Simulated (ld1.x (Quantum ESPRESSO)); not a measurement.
# Pseudopotential generation for B: ultrasoft, PBEsol

Do these settings give a usable potential? It is generated, then checked for transferability, scattering, ghosts and hardness.

Program: ld1.x (Quantum ESPRESSO) 7.5. Reference atom: PBEsol, scalar-relativistic, spherical and spin-unpolarised. All values are calculated.

## Step 1: The atom and the settings

Typed settings, in words:

- element: boron (B, Z = 5)
- type: ultrasoft
- frozen core: [He]
- valence charge: 3
- reference configuration: 2s2 2p1
- partial waves: 2s (bound): rcut 1.35, rcutus 1.70 bohr; 2s channel at 1 Ry: rcut 1.35, rcutus 1.70 bohr; 2p (bound): rcut 2.10, rcutus 2.70 bohr; 2p channel at -1.3 Ry: rcut 2.10, rcutus 2.70 bohr; 3d channel at 0.4 Ry: rcut 1.50, rcutus 1.90 bohr; 3d channel at 0.7 Ry: rcut 1.50, rcutus 1.90 bohr
- local potential: all-electron potential smoothed inside 1.65 bohr (lloc = -1)
- core correction: Bessel-smoothed model core, default radius (core density twice the valence density)
- augmentation charge: PSQ, radius 1.20 bohr

The nodes and maxima of the atom's own shells, from an earlier all-electron run, set the scale for the radii.

All-electron outer shells of the reference configuration (PBEsol, scalar-relativistic, ld1.x):

```
shell  level (eV)  outermost node (bohr)  outermost maximum (bohr)
   1s     -179.55                      –                      0.21
   2s       -9.36                   0.46                      1.52
   2p       -3.56                      –                      1.59
```

## Step 2: Generating the potential

Contents of B.in:

```
 &input
   title='B', zed=5., rel=1, dft='PBESOL', iswitch=3,
   config='[He] 2s2 2p1 3d-2',
   nld=3, rlderiv=2.95, eminld=-3.0, emaxld=5.0, deld=0.02
 /
 &inputp
   pseudotype=3, tm=.true., lloc=-1, rcloc=1.65,
   nlcc=.true., new_core_ps=.true.,
   which_augfun='PSQ', rmatch_augfun=1.20,
   file_pseudopw='B.UPF', file_wfcaegen='ae.wfc', file_wfcncgen='nc.wfc', file_beta='beta', file_chi='chi', file_wfcusgen='us.wfc'
 /
6
2S  1  0   2.00   0.00  1.35  1.70  0.0
2S  1  0   0.00   1.00  1.35  1.70  0.0
2P  2  1   1.00   0.00  2.10  2.70  0.0
2P  2  1   0.00  -1.30  2.10  2.70  0.0
3D  3  2  -2.00   0.40  1.50  1.90  0.0
3D  3  2  -2.00   0.70  1.50  1.90  0.0
 &test
   configts(1)='2s2 2p1'
 /
```

Command:

```sh
ld1.x < B.in > B.out
```

Output in B.out (without the banner and most projector matrices):

```text
     Program LD1 v.7.5
     --------------------------- All-electron run ----------------------------

     B
     scalar relativistic calculation

     atomic number is  5.00
     dft =PBESOL   lsd =0 sic =0 latt =0  beta=0.20 tr2=1.0E-14
     Exchange-correlation= PBESOL
                           (   1   4  10   8   0   0   0)
     mesh =1059 r(mesh) = 101.04461 a.u. xmin = -7.00 dx = 0.01250
     1 Ry =  13.60569312 eV, c = 137.03599908

     n l     nl                  e(Ry)          e(Ha)          e(eV)
     1 0     1S 1( 2.00)       -13.1966        -6.5983      -179.5488
     2 0     2S 1( 2.00)        -0.6880        -0.3440        -9.3611
     2 1     2P 1( 1.00)        -0.2613        -0.1307        -3.5553

     final scf error:  5.9E-15 reached in  38 iterations

     Etot =     -48.939619 Ry,     -24.469810 Ha,    -665.857443 eV

     Ekin =      48.734958 Ry,      24.367479 Ha,     663.072881 eV
     Encl =    -113.420501 Ry,     -56.710251 Ha,   -1543.164533 eV
     Eh   =      23.055873 Ry,      11.527936 Ha,     313.691127 eV
     Exc  =      -7.309949 Ry,      -3.654974 Ha,     -99.456918 eV

     normalization and overlap integrals

     s(1S/1S) =  1.000000  <r> =   0.3303  <r2> =    0.1482  r(max) =   0.2103
     s(2S/2S) =  1.000000  <r> =   1.9587  <r2> =    4.6280  r(max) =   1.5152
     s(2P/2P) =  1.000000  <r> =   2.3021  <r2> =    6.8779  r(max) =   1.5929

     ------------------------ End of All-electron run ------------------------

     --------------------- Generating US pseudopotential ---------------------

      Generating local potential from pseudized AE potential:
      Matching radius rcloc =   1.6500

      Local pseudo, rcloc= 1.633 Estimated cut-off energy=     8.94 Ry

      Computing core charge for nlcc:

       r > 0.69 : true rho core
      Core charge pseudized with two Bessel functions
      Integrated core pseudo-charge :   1.01
      Wfc-us  2S rcutus= 1.717  Estimated cut-off energy=    15.47 Ry
      Wfc-us  2S rcutus= 1.717  Estimated cut-off energy=    20.26 Ry
      Wfc-us  2P rcutus= 2.693  Estimated cut-off energy=    10.83 Ry
      Wfc-us  2P rcutus= 2.693  Estimated cut-off energy=    22.60 Ry
      Wfc-us  3D rcutus= 1.898  Estimated cut-off energy=    28.60 Ry
      Wfc-us  3D rcutus= 1.898  Estimated cut-off energy=    28.89 Ry

     Q pseudized with Bessel functions
     Expected ecutrho=     241.3341 due to l1=  2   l2=  2

     ------------------- End of pseudopotential generation -------------------

     [... the all-electron block is printed once more ...]


     Computing logarithmic derivative in   2.95746
     Computing logarithmic derivative in   2.95746
     Computing the partial wave expansion
     R is outside the sphere for l=    0 j= 0.00
     R is outside the sphere for l=    0 j= 0.00
     R is outside the sphere for l=    1 j= 0.00
     R is outside the sphere for l=    1 j= 0.00
     R is outside the sphere for l=    2 j= 0.00
     R is outside the sphere for l=    2 j= 0.00

     ---------------------- Testing the pseudopotential ----------------------

     B
     scalar relativistic calculation

     atomic number is  5.00   valence charge is  3.00
     dft =PBESOL   lsd =0 sic =0 latt =0  beta=0.20 tr2=1.0E-14
     mesh =1059 r(mesh) = 101.04461 xmin = -7.00 dx = 0.01250

     n l     nl             e AE (Ry)        e PS (Ry)    De AE-PS (Ry)
     1 0     2S   1( 2.00)       -0.68803       -0.68803        0.00000
     2 1     2P   1( 1.00)       -0.26131       -0.26131        0.00000

     eps = 9.6E-16  iter =  3

     Etot =     -48.939619 Ry,     -24.469810 Ha,    -665.857443 eV
     Etotps =    -6.810287 Ry,      -3.405143 Ha,     -92.658670 eV

     Ekin =       2.049209 Ry,       1.024605 Ha,      27.880910 eV
     Encl =     -10.442024 Ry,      -5.221012 Ha,    -142.070972 eV
     Ehrt =       3.980373 Ry,       1.990186 Ha,      54.155727 eV
     Ecxc =      -3.305419 Ry,      -1.652709 Ha,     -44.972511 eV
     (Ecc =      -1.629116 Ry,      -0.814558 Ha,     -22.165259 eV)
     Epseu=       0.907574 Ry,       0.453787 Ha,      12.348176 eV

     ---------------------- End of pseudopotential test ----------------------
```

Run time: 1.3 s. Hardware: 1 thread of Neoverse-V2, shared host. This counts the later configuration tests of the new file too.

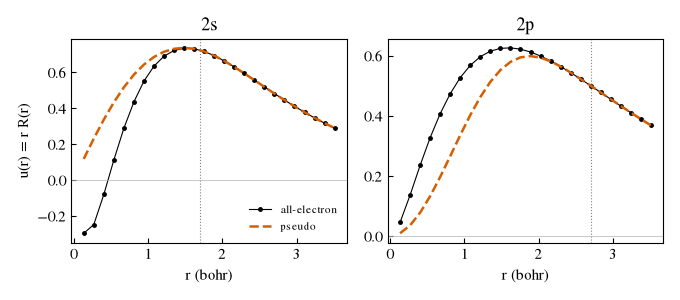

Bound waves of the atom and their pseudo partners (2s, 2p), with the matching radii dotted. The curves join 26 sampled radii.

## Step 3: Transferability test

Contents of B.test.in:

```
 &input
   title='B', zed=5., rel=1, dft='PBESOL', iswitch=2,
   config='[He] 2s2 2p1 3d-2'
 /
 &test
   file_pseudo='B.UPF', nconf=8,
   configts(1)='2s2 2p1',
   configts(2)='2s2 2p0',
   configts(3)='2s1 2p0',
   configts(4)='2s2 2p0.5',
   configts(5)='2s1 2p1',
   configts(6)='2s0 2p3',
   configts(7)='2s2 2p1.3',
   configts(8)='2s1 2p2'
 /
```

Command:

```sh
ld1.x < B.test.in > B.test.out
```

B.test.out, the pseudopotential blocks:

```text
     ---------------------- Testing the pseudopotential ----------------------

     B
     scalar relativistic calculation

     atomic number is  5.00   valence charge is  3.00
     dft =PBESOL   lsd =0 sic =0 latt =0  beta=0.20 tr2=1.0E-14
     mesh =1059 r(mesh) = 101.04461 xmin = -7.00 dx = 0.01250

     n l     nl             e AE (Ry)        e PS (Ry)    De AE-PS (Ry)
     1 0     2S   1( 2.00)       -0.68803       -0.68803        0.00000
     2 1     2P   1( 1.00)       -0.26131       -0.26131        0.00000

     eps = 9.6E-16  iter =  3

     Etot =     -48.939619 Ry,     -24.469810 Ha,    -665.857443 eV
     Etotps =    -6.810287 Ry,      -3.405143 Ha,     -92.658670 eV

     Ekin =       2.049209 Ry,       1.024605 Ha,      27.880910 eV
     Encl =     -10.442024 Ry,      -5.221012 Ha,    -142.070972 eV
     Ehrt =       3.980373 Ry,       1.990186 Ha,      54.155727 eV
     Ecxc =      -3.305419 Ry,      -1.652709 Ha,     -44.972511 eV
     (Ecc =      -1.629116 Ry,      -0.814558 Ha,     -22.165259 eV)
     Epseu=       0.907574 Ry,       0.453787 Ha,      12.348176 eV

     ---------------------- End of pseudopotential test ----------------------

     ---------------------- Testing the pseudopotential ----------------------

     B
     scalar relativistic calculation

     atomic number is  5.00   valence charge is  3.00
     dft =PBESOL   lsd =0 sic =0 latt =0  beta=0.20 tr2=1.0E-14
     mesh =1059 r(mesh) = 101.04461 xmin = -7.00 dx = 0.01250

     n l     nl             e AE (Ry)        e PS (Ry)    De AE-PS (Ry)
     1 0     2S   1( 2.00)       -1.42426       -1.42417       -0.00009
     2 1     2P   1( 0.00)       -0.97362       -0.96635       -0.00727  !

     eps = 4.2E-16  iter =  9

     Etot =     -48.341382 Ry,     -24.170691 Ha,    -657.718009 eV
     Etotps =    -6.211917 Ry,      -3.105959 Ha,     -84.517442 eV
     dEtot_ae =       0.598237 Ry
     dEtot_ps =       0.598369 Ry,   Delta E=      -0.000132 Ry

     Ekin =       1.526944 Ry,       0.763472 Ha,      20.775136 eV
     Encl =      -7.624610 Ry,      -3.812305 Ha,    -103.738104 eV
     Ehrt =       2.022420 Ry,       1.011210 Ha,      27.516423 eV
     Ecxc =      -2.774288 Ry,      -1.387144 Ha,     -37.746108 eV
     (Ecc =      -1.629116 Ry,      -0.814558 Ha,     -22.165259 eV)
     Epseu=       0.637616 Ry,       0.318808 Ha,       8.675211 eV

     ---------------------- End of pseudopotential test ----------------------

     ---------------------- Testing the pseudopotential ----------------------

     B
     scalar relativistic calculation

     atomic number is  5.00   valence charge is  3.00
     dft =PBESOL   lsd =0 sic =0 latt =0  beta=0.20 tr2=1.0E-14
     mesh =1059 r(mesh) = 101.04461 xmin = -7.00 dx = 0.01250

     n l     nl             e AE (Ry)        e PS (Ry)    De AE-PS (Ry)
     1 0     2S   1( 1.00)       -2.29896       -2.29685       -0.00210
     2 1     2P   1( 0.00)       -1.85728       -1.81485       -0.04244  !

     eps = 2.1E-15  iter =  9

     Etot =     -46.484682 Ry,     -23.242341 Ha,    -632.456312 eV
     Etotps =    -4.356157 Ry,      -2.178079 Ha,     -59.268535 eV
     dEtot_ae =       2.454938 Ry
     dEtot_ps =       2.454130 Ry,   Delta E=       0.000808 Ry

     Ekin =       0.928658 Ry,       0.464329 Ha,      12.635031 eV
     Encl =      -4.043217 Ry,      -2.021608 Ha,     -55.010769 eV
     Ehrt =       0.545692 Ry,       0.272846 Ha,       7.424518 eV
     Ecxc =      -2.156630 Ry,      -1.078315 Ha,     -29.342445 eV
     (Ecc =      -1.629116 Ry,      -0.814558 Ha,     -22.165259 eV)
     Epseu=       0.369340 Ry,       0.184670 Ha,       5.025130 eV

     ---------------------- End of pseudopotential test ----------------------

     ---------------------- Testing the pseudopotential ----------------------

     B
     scalar relativistic calculation

     atomic number is  5.00   valence charge is  3.00
     dft =PBESOL   lsd =0 sic =0 latt =0  beta=0.20 tr2=1.0E-14
     mesh =1059 r(mesh) = 101.04461 xmin = -7.00 dx = 0.01250

     n l     nl             e AE (Ry)        e PS (Ry)    De AE-PS (Ry)
     1 0     2S   1( 2.00)       -1.03096       -1.03446        0.00350
     2 1     2P   1( 0.50)       -0.58868       -0.59069        0.00201

     eps = 9.0E-16  iter =  6

     Etot =     -48.729751 Ry,     -24.364876 Ha,    -663.002041 eV
     Etotps =    -6.599666 Ry,      -3.299833 Ha,     -89.793032 eV
     dEtot_ae =       0.209868 Ry
     dEtot_ps =       0.210620 Ry,   Delta E=      -0.000752 Ry

     Ekin =       1.823280 Ry,       0.911640 Ha,      24.806993 eV
     Encl =      -9.139405 Ry,      -4.569703 Ha,    -124.347941 eV
     Ehrt =       2.972522 Ry,       1.486261 Ha,      40.443227 eV
     Ecxc =      -3.057237 Ry,      -1.528619 Ha,     -41.595831 eV
     (Ecc =      -1.629116 Ry,      -0.814558 Ha,     -22.165259 eV)
     Epseu=       0.801173 Ry,       0.400587 Ha,      10.900519 eV

     ---------------------- End of pseudopotential test ----------------------

     ---------------------- Testing the pseudopotential ----------------------

     B
     scalar relativistic calculation

     atomic number is  5.00   valence charge is  3.00
     dft =PBESOL   lsd =0 sic =0 latt =0  beta=0.20 tr2=1.0E-14
     mesh =1059 r(mesh) = 101.04461 xmin = -7.00 dx = 0.01250

     n l     nl             e AE (Ry)        e PS (Ry)    De AE-PS (Ry)
     1 0     2S   1( 1.00)       -1.43189       -1.44885        0.01696  !
     2 1     2P   1( 1.00)       -0.98226       -0.99192        0.00966  !

     eps = 4.9E-16  iter =  6

     Etot =     -47.891210 Ry,     -23.945605 Ha,    -651.593113 eV
     Etotps =    -5.754507 Ry,      -2.877253 Ha,     -78.294055 eV
     dEtot_ae =       1.048409 Ry
     dEtot_ps =       1.055780 Ry,   Delta E=      -0.007371 Ry

     Ekin =       1.743132 Ry,       0.871566 Ha,      23.716521 eV
     Encl =      -7.497940 Ry,      -3.748970 Ha,    -102.014673 eV
     Ehrt =       1.956647 Ry,       0.978323 Ha,      26.621537 eV
     Ecxc =      -2.746735 Ry,      -1.373367 Ha,     -37.371232 eV
     (Ecc =      -1.629116 Ry,      -0.814558 Ha,     -22.165259 eV)
     Epseu=       0.790389 Ry,       0.395195 Ha,      10.753791 eV

     ---------------------- End of pseudopotential test ----------------------

     ---------------------- Testing the pseudopotential ----------------------

     B
     scalar relativistic calculation

     atomic number is  5.00   valence charge is  3.00
     dft =PBESOL   lsd =0 sic =0 latt =0  beta=0.20 tr2=1.0E-14
     mesh =1059 r(mesh) = 101.04461 xmin = -7.00 dx = 0.01250

     n l     nl             e AE (Ry)        e PS (Ry)    De AE-PS (Ry)
     1 0     2S   1( 0.00)       -0.75347       -0.75755        0.00408
     2 1     2P   1( 3.00)       -0.32404       -0.32781        0.00378

     eps = 8.5E-15  iter =  7

     Etot =     -48.082880 Ry,     -24.041440 Ha,    -654.200912 eV
     Etotps =    -5.953368 Ry,      -2.976684 Ha,     -80.999697 eV
     dEtot_ae =       0.856739 Ry
     dEtot_ps =       0.856919 Ry,   Delta E=      -0.000179 Ry

     Ekin =       2.431553 Ry,       1.215777 Ha,      33.082967 eV
     Encl =     -10.116172 Ry,      -5.058086 Ha,    -137.637528 eV
     Ehrt =       3.741754 Ry,       1.870877 Ha,      50.909152 eV
     Ecxc =      -3.230627 Ry,      -1.615314 Ha,     -43.954925 eV
     (Ecc =      -1.629116 Ry,      -0.814558 Ha,     -22.165259 eV)
     Epseu=       1.220124 Ry,       0.610062 Ha,      16.600638 eV

     ---------------------- End of pseudopotential test ----------------------

     ---------------------- Testing the pseudopotential ----------------------

     B
     scalar relativistic calculation

     atomic number is  5.00   valence charge is  3.00
     dft =PBESOL   lsd =0 sic =0 latt =0  beta=0.20 tr2=1.0E-14
     mesh =1059 r(mesh) = 101.04461 xmin = -7.00 dx = 0.01250

     n l     nl             e AE (Ry)        e PS (Ry)    De AE-PS (Ry)
     1 0     2S   1( 2.00)       -0.51340       -0.51119       -0.00221
     2 1     2P   1( 1.30)       -0.09855       -0.09648       -0.00207

     eps = 7.0E-15  iter =  8

     Etot =     -48.992867 Ry,     -24.496434 Ha,    -666.581914 eV
     Etotps =    -6.863197 Ry,      -3.431599 Ha,     -93.378554 eV
     dEtot_ae =      -0.053248 Ry
     dEtot_ps =      -0.052911 Ry,   Delta E=      -0.000337 Ry

     Ekin =       2.145351 Ry,       1.072676 Ha,      29.188989 eV
     Encl =     -11.076369 Ry,      -5.538185 Ha,    -150.701682 eV
     Ehrt =       4.557610 Ry,       2.278805 Ha,      62.009437 eV
     Ecxc =      -3.425153 Ry,      -1.712577 Ha,     -46.601584 eV
     (Ecc =      -1.629116 Ry,      -0.814558 Ha,     -22.165259 eV)
     Epseu=       0.935365 Ry,       0.467682 Ha,      12.726285 eV

     ---------------------- End of pseudopotential test ----------------------

     ---------------------- Testing the pseudopotential ----------------------

     B
     scalar relativistic calculation

     atomic number is  5.00   valence charge is  3.00
     dft =PBESOL   lsd =0 sic =0 latt =0  beta=0.20 tr2=1.0E-14
     mesh =1059 r(mesh) = 101.04461 xmin = -7.00 dx = 0.01250

     n l     nl             e AE (Ry)        e PS (Ry)    De AE-PS (Ry)
     1 0     2S   1( 1.00)       -0.72373       -0.72527        0.00155
     2 1     2P   1( 2.00)       -0.29522       -0.29670        0.00148

     eps = 2.1E-16  iter =  7

     Etot =     -48.511915 Ry,     -24.255957 Ha,    -660.038223 eV
     Etotps =    -6.382572 Ry,      -3.191286 Ha,     -86.839310 eV
     dEtot_ae =       0.427705 Ry
     dEtot_ps =       0.427715 Ry,   Delta E=      -0.000010 Ry

     Ekin =       2.251912 Ry,       1.125956 Ha,      30.638824 eV
     Encl =     -10.271882 Ry,      -5.135941 Ha,    -139.756073 eV
     Ehrt =       3.852343 Ry,       1.926172 Ha,      52.413797 eV
     Ecxc =      -3.263590 Ry,      -1.631795 Ha,     -44.403398 eV
     (Ecc =      -1.629116 Ry,      -0.814558 Ha,     -22.165259 eV)
     Epseu=       1.048645 Ry,       0.524322 Ha,      14.267541 eV

     ---------------------- End of pseudopotential test ----------------------
```

Excitation and ionisation energies from 2s2 2p1, with the error of the potential. The frozen-core shift comes from a second all-electron run, not shown, with the core orbitals held at their reference shape; it is that run's ΔE less the relaxed one.

```csv
valence configuration,charge,ΔE all-electron (eV),error AE − PS (meV),frozen-core shift (meV)
2s2 2p0,+1,8.139,-1.8,+0.5
2s1 2p0,+2,33.401,+11,+7.3
2s2 2p0.5,+0.5,2.855,-10,+0.1
2s1 2p1,+1,14.264,-100,+1.1
2s0 2p3,0,11.657,-2.4,+1.6
2s2 2p1.3,-0.3,-0.724,-4.6,0.0
2s1 2p2,0,5.819,-0.1,+0.4
```

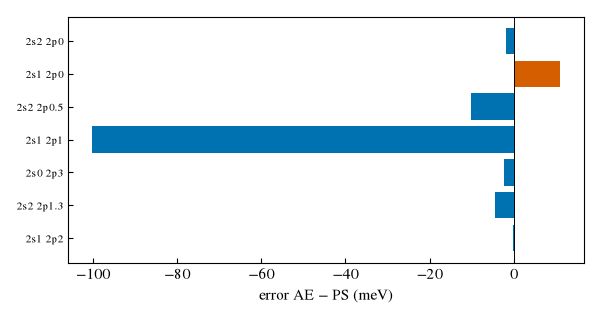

Error of the potential in each test configuration.

## Step 4: Scattering by logarithmic derivatives

Taken from the files of the generation run. The phase is arctan(r·u′/u) with u = r·R, unwrapped, with energies in Ry. A pole is an energy at which the radial function vanishes at the test radius. The pseudo phase is shifted by a multiple of π to meet the all-electron one at the reference energy. Levels narrower than the energy grid can be missing from the poles. Left out: p, where the overlap operator is not positive , so their phases aren't trusted. The last column is the largest difference on the grid between −1 and +1 Ry.

```tsv
channel	radius (bohr)	reference (Ry)	poles AE	poles PS	window around the reference with phases within 0.05 rad (Ry)	largest difference near zero (rad)
s	2.96	-0.69	-0.34, 4.03	-0.34, 4.02	the whole range	0.000
d	2.96	0.40	2.41	2.41	the whole range	0.000
```

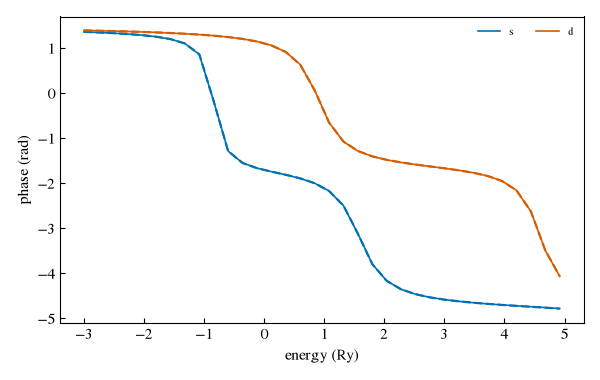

Phases by channel: all-electron solid, pseudo dashed.

## Step 5: Cutoff and ghost test in a Bessel basis

A separate test, outside the generator: the pseudo-atom's Hamiltonian at the reference potential is diagonalised in spherical Bessel functions j_l(qr) that vanish at 20 bohr, with q² up to the cutoff.

No cutoffs are read. The overlap operator is not positive in p (lowest eigenvalue -0.119), so the test is not defined there. The ghost test is not conclusive.

## Step 6: What came out

| quantity | value |
| --- | --- |
| cutoffs | not determined |
| bound ghosts | not determined |
| largest test error (AE − PS) | -100 meV, for 2s1 2p1 |
| largest phase difference near zero energy, channels read | 0.000 rad |
| lowest eigenvalue of the overlap (Bessel basis) | -0.119 (p) |
| density cutoff estimated by the generator | 241 Ry |

**Reading.** The overlap operator is not positive definite in p, so a plane-wave run would break down once the basis is large enough. By total energies transferability is poor: the largest error is 100 meV on 14.3 eV, for 2s1 2p1. Freezing the core alone would shift it much less, so the error comes from the pseudisation. No cutoffs are read. Ghosts could not be judged. Near zero energy the phases of the channels with partial waves that could be evaluated agree within 0.001 rad.
